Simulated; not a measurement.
Consider NiSe2 (1T sheet).

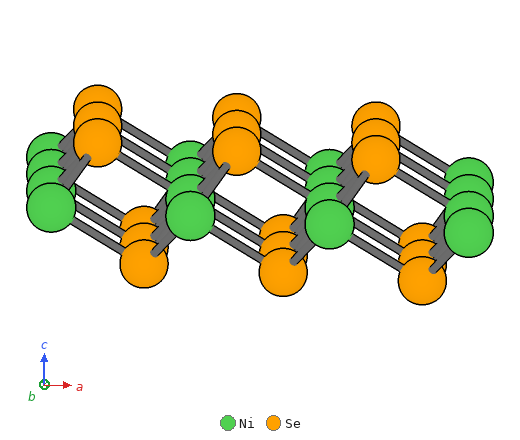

The structure (nickel green, selenium orange). 3×3×1 cells are drawn. Some periodic images of atoms are drawn too.

The cell holds 3 atoms: 1 Ni and 2 Se. Its edges and angles: a = 3.450 Å, b = 3.450 Å, c = 29.782 Å, α = 90.0°, β = 90.0°, γ = 120.0°. Vacuum lies along c.

```xyz
3
Lattice="0.0000 2.4395 2.4395 2.4395 -2.4395 0.0000 17.1947 17.1947 -17.1947" Properties=species:S:1:pos:R:3
Ni    5.4822    5.4822   -5.4822
Se    7.8109    5.3714   -5.3714
Se    5.5931    5.5931   -3.1536
```

The structure was relaxed with LDA. The structure was generated from a model, not taken from a measurement. The runs that relaxed it are not among those shown. The program's search for lower electronic states was switched off, so nothing shows that the state found is the lowest. PAW set soft_2, made with PBE.

A constrained-RPA run (non-magnetic LDA; Ni t2g + anion p, bands v9 to v1, 6×6×1 mesh, medium accuracy) builds 9 functions on bands 6.8 eV wide, with 18.0 electrons in the window. The bare on-site interaction is 24.2 eV and the bare J 0.88 eV.

Question: Estimate U, U′ and J.

On the Ni t2g shell, U = 3.09 eV (13 % of the bare value), U′ = 1.79 eV, J = 0.65 eV.

The parent state is non-magnetic and the interaction static (zero frequency); U depends on the window and the orbitals, so it belongs to this model alone. A window that holds the anion p bands defines a model with explicit ligands; its U belongs to that model and is not the U of DFT+U.

Measured cost: 10 min on 4 threads of Arm Neoverse V2, shared host (SCF and constrained RPA, LDA, NiSe2, 3 atoms, k-mesh 12×12×1, cutoff 420 eV, screening k-mesh 6×6×1).

[Paths, hosts, dates, memory and timing lines, banners, echoed tables and standing remarks are left out of the program output.]

[Logs are printed without paths, hosts, clocks, repeated set-up lines and the standing remarks that a program may print on its own settings, such as how far it seeks lower states.]

[Runs of the session that timed out or met a known fault of the program may be left out.]

[Hosts, paths, dates, database ids (printed as entryN), source tags and the programs' standing remarks are cut or masked in the printed files.]
